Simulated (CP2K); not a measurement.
# PM6 run of C3GaN3 (Ga(CN)3)

Aim: the vertical ionisation energy of C3GaN3 (Ga(CN)3) at PM6, from 2 runs. 

The results are computed with CP2K 2026.2.

2 further runs of the same task are left out: 1 that didn't finish, 1 set aside as unsound or not needed.

**1. The system as given**

C3GaN3 has 7 atoms, charge 0, and is taken as a singlet. As SMILES, `N#[C][Ga]([C]#N)[C]#N`. The shape comes from GFN2-xTB, which is rough for such elements, and wasn't checked as a minimum.

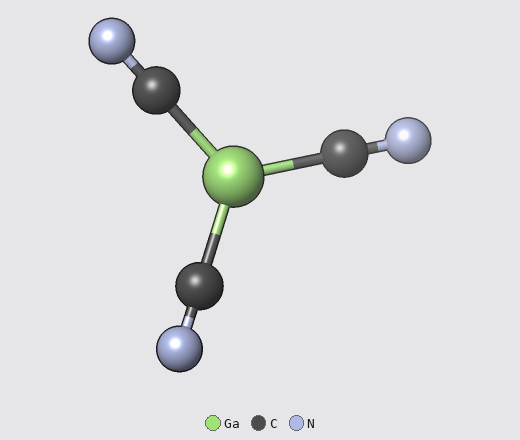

The structure, seen from a chosen angle (gallium green, carbon dark grey, nitrogen light blue).

**2. Energy and gradient at PM6**

Input file mol.inp:

```
&GLOBAL
   PROJECT_NAME mol
   RUN_TYPE ENERGY_FORCE
   PRINT_LEVEL MEDIUM
&END GLOBAL

&FORCE_EVAL
   METHOD Quickstep
   &DFT
      &QS
         METHOD PM6
         EPS_DEFAULT 1.0E-10
         &SE
            &COULOMB
               CUTOFF [angstrom] 50
               RC_RANGE [angstrom] 0
            &END COULOMB
            &EXCHANGE
               CUTOFF [angstrom] 50
               RC_RANGE [angstrom] 0
            &END EXCHANGE
         &END SE
      &END QS
      &POISSON
         PERIODIC NONE
         POISSON_SOLVER ANALYTIC
      &END POISSON
      &SCF
         SCF_GUESS ATOMIC
         EPS_SCF 1.0E-06
         MAX_SCF 150
         &DIAGONALIZATION
            ALGORITHM STANDARD
         &END DIAGONALIZATION
         &MIXING
            METHOD DIRECT_P_MIXING
            ALPHA 0.4
         &END MIXING
      &END SCF
      &PRINT
         &MOMENTS
            PERIODIC F
            REFERENCE COM
            MAX_MOMENT 1
         &END MOMENTS
         &MO ON
            ENERGIES T
            OCCUPATION_NUMBERS T
            NDIGITS 6
            &EACH
               QS_SCF 0
            &END EACH
            ADD_LAST NUMERIC
         &END MO
         &HIRSHFELD OFF
         &END HIRSHFELD
      &END PRINT
   &END DFT
   ! structure
   &SUBSYS
      &CELL
         ABC 20.7 21.5 16
         PERIODIC NONE
      &END CELL
      &COORD
         Ga    -0.004530     0.002620    -0.008970
         C      1.990520     0.017690    -0.001700
         N      3.137310     0.016740     0.004630
         C     -1.014390     1.723650    -0.011630
         N     -1.590280     2.715320    -0.014100
         C     -0.980710    -1.736950     0.009720
         N     -1.537930    -2.739060     0.022050
      &END COORD
      &TOPOLOGY
         &CENTER_COORDINATES
         &END CENTER_COORDINATES
      &END TOPOLOGY
   &END SUBSYS
   &PRINT
      &FORCES ON
      &END FORCES
   &END PRINT
&END FORCE_EVAL
```

Launch:

```console
$ OMP_NUM_THREADS=1 cp2k.psmp -i mol.inp -o mol.out
```

The program printed:

```text
CP2K| version string:                                       CP2K version 2026.2
[...]
 GLOBAL| Method name                                                        CP2K
[...]
 GLOBAL| Run type                                                   ENERGY_FORCE
[...]
                             - Atoms:                                          7
[...]
                             - Spherical basis functions:                     28
[...]
 Number of electrons:                                                         30
[...]
     1 P_Mix/Diag. 0.40E+00    0.0     0.96903073       -27.6265999981 -2.76E+01
[...]
    15 DIIS/Diag.  0.16E-06    0.0     0.00000011       -35.3816472182 -4.65E-12
  *** SCF run converged in    15 steps ***
  Core-core repulsion energy [eV]:                           1762.39853484941477
  Core Hamiltonian energy [eV]:                             -1521.82392059195899
  Two-electron integral energy [eV]:                        -2406.71639637789121
  Electronic energy [eV]:                                   -2725.18211878090506
  Total energy [eV]:                                         -962.78358393149006
  Atomic reference energy [eV]:                               967.41360742401628
  Heat of formation [kcal/mol]:                               106.77088667165515
[...]
 SE_DIPOLE| Moment [Debye]          0.02692915      -0.01301329       0.04602617
 SE_DIPOLE| Derivative [a.u.]       0.00000000       0.00000000       0.00000000
 ENERGY| Total FORCE_EVAL ( QS ) energy [hartree]            -35.381647218192541
 FORCES| Atomic forces [hartree/bohr]
 FORCES|   Atom     x               y               z               |f|
 FORCES|      1  1.88642017E-04  2.01025310E-04  1.06269502E-03   1.09786961E-03
 FORCES|      2 -5.66470430E-02 -8.27627577E-04 -3.17065369E-04   5.66539759E-02
 FORCES|      3  4.42941396E-03  2.98313580E-04 -2.84768748E-06   4.43944897E-03
 FORCES|      4  2.89148894E-02 -4.90194088E-02 -1.72927508E-04   5.69122409E-02
 FORCES|      5 -2.38179549E-03  3.80676477E-03  5.88755290E-05   4.49086563E-03
 FORCES|      6  2.79038136E-02  4.96257984E-02 -6.69946004E-04   5.69367325E-02
 FORCES|      7 -2.40792049E-03 -4.08486570E-03  4.12160198E-05   4.74193079E-03
 FORCES| Sum    -6.38378239E-16  2.63677968E-16 -2.60208521E-18
 FORCES| Total atomic force                                       6.90695025E-16
[...]
```

Run time: 0.92 s. Hardware: 1 thread of Intel Xeon 6975P-C (Granite Rapids), shared host; peak memory 0.19 GiB.

**3. The doublet cation, same level**

Input file job.inp:

```
&FORCE_EVAL
   METHOD Quickstep
   &DFT
      CHARGE 1
      MULTIPLICITY 2
      LSD T
      ! Quickstep
      &QS
         METHOD PM6
         EPS_DEFAULT 1.0E-10
         &SE
            &COULOMB
               CUTOFF [angstrom] 50
               RC_RANGE [angstrom] 0
            &END COULOMB
            &EXCHANGE
               CUTOFF [angstrom] 50
               RC_RANGE [angstrom] 0
            &END EXCHANGE
         &END SE
      &END QS
      &POISSON
         PERIODIC NONE
         POISSON_SOLVER ANALYTIC
      &END POISSON
      ! self-consistent field
      &SCF
         SCF_GUESS ATOMIC
         EPS_SCF 1.0E-06
         MAX_SCF 150
         ADDED_MOS 8
         &DIAGONALIZATION
            ALGORITHM STANDARD
         &END DIAGONALIZATION
         &MIXING
            METHOD DIRECT_P_MIXING
            ALPHA 0.4
         &END MIXING
      &END SCF
      ! extra output
      &PRINT
         &MOMENTS
            PERIODIC F
            REFERENCE COM
            MAX_MOMENT 1
         &END MOMENTS
         &MO ON
            ENERGIES T
            OCCUPATION_NUMBERS T
            NDIGITS 6
            &EACH
               QS_SCF 0
            &END EACH
            ADD_LAST NUMERIC
         &END MO
         &HIRSHFELD OFF
         &END HIRSHFELD
      &END PRINT
   &END DFT
   ! atoms, cell and kinds
   &SUBSYS
      ! box in angstrom
      &CELL
         ABC 20.7 21.5 16
         PERIODIC NONE
      &END CELL
      &COORD
         Ga    -0.004530     0.002620    -0.008970
         C      1.990520     0.017690    -0.001700
         N      3.137310     0.016740     0.004630
         C     -1.014390     1.723650    -0.011630
         N     -1.590280     2.715320    -0.014100
         C     -0.980710    -1.736950     0.009720
         N     -1.537930    -2.739060     0.022050
      &END COORD
      &TOPOLOGY
         &CENTER_COORDINATES
         &END CENTER_COORDINATES
      &END TOPOLOGY
   &END SUBSYS
   ! extra output
   &PRINT
      &FORCES ON
      &END FORCES
   &END PRINT
&END FORCE_EVAL
&GLOBAL
   PROJECT_NAME job
   RUN_TYPE ENERGY_FORCE
   PRINT_LEVEL MEDIUM
&END GLOBAL
```

Launch:

```console
$ OMP_NUM_THREADS=1 cp2k.psmp -i job.inp -o job.out
```

The program printed:

```text
CP2K| version string:                                       CP2K version 2026.2
[...]
 GLOBAL| Method name                                                        CP2K
[...]
 GLOBAL| Run type                                                   ENERGY_FORCE
[...]
                             - Atoms:                                          7
[...]
                             - Spherical basis functions:                     28
[...]
 Number of electrons:                                                         15
[...]
     1 P_Mix/Diag. 0.40E+00    0.0     0.49273732       -27.2111633825 -2.72E+01
[...]
    30 DIIS/Diag.  0.18E-06    0.0     0.00000080       -34.9352907488 -3.27E-12
  *** SCF run converged in    30 steps ***
  Core-core repulsion energy [eV]:                           1762.39853484941477
  Core Hamiltonian energy [eV]:                             -1474.96881266069386
  Two-electron integral energy [eV]:                        -2476.13465779143507
  Electronic energy [eV]:                                   -2713.03614155641162
  Total energy [eV]:                                         -950.63760670699662
  Atomic reference energy [eV]:                               967.41360742401628
  Heat of formation [kcal/mol]:                               386.86379761395000
[...]
 SE_DIPOLE| Moment [Debye]          4.07446911      -6.93192802       0.06117472
 SE_DIPOLE| Derivative [a.u.]       0.00000000       0.00000000       0.00000000
 ENERGY| Total FORCE_EVAL ( QS ) energy [hartree]            -34.935290748838142
 FORCES| Atomic forces [hartree/bohr]
 FORCES|   Atom     x               y               z               |f|
 FORCES|      1  2.96249051E-02 -4.98082382E-02  1.09036225E-03   5.79627853E-02
 FORCES|      2 -5.08272834E-02  1.07369208E-02 -3.17897225E-04   5.19499303E-02
 FORCES|      3 -4.22560561E-03 -2.54431831E-03 -3.99600225E-05   4.93263573E-03
 FORCES|      4 -1.51948897E-02  2.64195328E-02 -2.00741775E-04   3.04781346E-02
 FORCES|      5  2.13914749E-02 -3.70035226E-02  1.21306871E-04   4.27419068E-02
 FORCES|      6  1.49539489E-02  5.01220610E-02 -6.03234092E-04   5.23087514E-02
 FORCES|      7  4.27744991E-03  2.07756460E-03 -4.98360109E-05   4.75555843E-03
 FORCES| Sum     6.93889390E-16 -8.32667268E-17 -3.90312782E-18
 FORCES| Total atomic force                                       6.98878436E-16
[...]
```

Run time: 0.93 s. Hardware: 1 thread of Intel Xeon 6975P-C (Granite Rapids), shared host; peak memory 0.18 GiB.

**4. Results**

At PM6:

| quantity | value |
| --- | --- |
| singlet C3GaN3: total energy | -35.38165 Eh |
| singlet C3GaN3: dipole moment | 0.05 D |
| singlet C3GaN3: HOMO energy | -12.65 eV |
| singlet C3GaN3: heat of formation at this unrelaxed shape | 106.8 kcal/mol |
| singlet C3GaN3: largest force on an atom | 2.928 eV/Å |
| doublet cation: total energy | -34.93529 Eh |
| doublet cation: HOMO energy (highest over α and β) | -16.10 eV |
| doublet cation: LUMO energy (lowest over α and β) | -11.49 eV |
| doublet cation: heat of formation at this unrelaxed shape | 386.9 kcal/mol |
| doublet cation: largest force on an atom | 2.981 eV/Å |
| vertical ionisation energy (to the doublet cation) | 12.146 eV |

Removing an electron at fixed nuclei costs 12.15 eV (1172 kJ/mol). The largest force (singlet C3GaN3) is 2.93 eV/Å: the shape isn't a stationary point for this species at this level.
